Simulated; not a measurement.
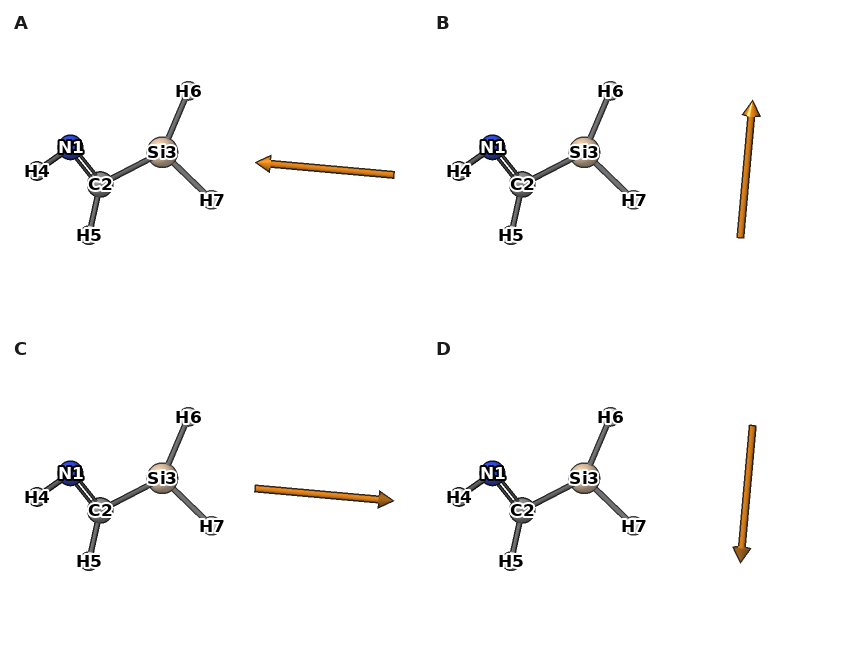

The same molecule four times, each with an arrow. State: neutral, doublet. The computed structure is the end point of a PBE0-D4/def2-TZVP optimisation. No frequency run is at hand to confirm it as a minimum. Level of theory: UKS PBE0-D4/def2-TZVP.

**Which arrow points along the dipole moment, from the negative to the positive end?**

D. The dipole moment is 1.76 D; it points from the side of H6 to the side of H5 (the outermost atoms at the two ends).

Timing: the PBE0-D4/def2-TZVP relaxation behind this (7 atoms in its input) took 38 s on 2 threads of Arm Neoverse V2. The host was shared, and the program was a development build.
